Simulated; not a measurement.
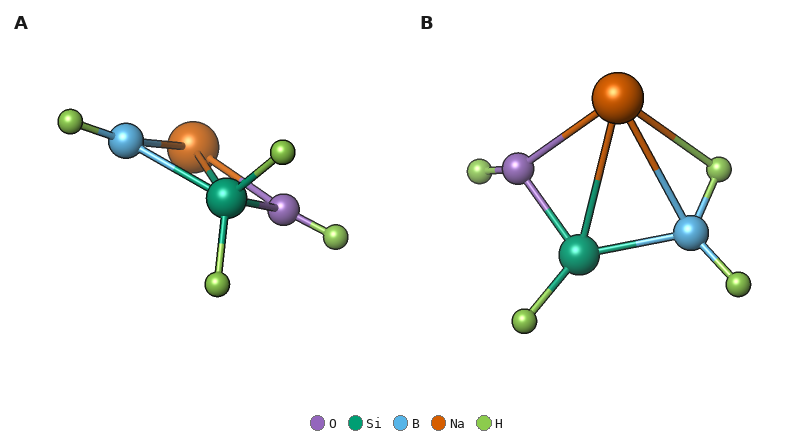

2 stationary structures of one formula. Geometries: PBE0-D4/def2-TZVP. Electronic energies: RHF-CCSD(T) (frozen core)/def2-TZVPP, without zero-point energy. No frequency run is at hand to confirm each as a minimum. Each is one conformer, not always the lowest.

Rank them by energy, lowest first.

B is lowest (C1); A lies 1.039 eV above it (Cs).

Give E(B) − E(A) in eV at these levels too: PBE-D4/def2-TZVPP; ωB97M-V/def2-TZVPP; PBE0-D4/def2-TZVPP; B3LYP-D4/def2-TZVPP; r2SCAN-D4/def2-TZVPP; RHF-CCSD(T) (frozen core)/def2-TZVPP; PBE0-D4/def2-TZVP.

```tsv
level	E(B) − E(A) (eV)
PBE-D4/def2-TZVPP	−1.178
ωB97M-V/def2-TZVPP	−1.009
PBE0-D4/def2-TZVPP	−1.110
B3LYP-D4/def2-TZVPP	−1.001
r2SCAN-D4/def2-TZVPP	−1.181
RHF-CCSD(T) (frozen core)/def2-TZVPP	−1.039
PBE0-D4/def2-TZVP	−1.102
```

Timing: 14 timed runs behind this (inputs of 8 atoms) took 0.95 to 25 s of wall time each (median 1.7 s), on 2 threads of AMD EPYC 9B45. The hosts were shared, and the program was a development build.
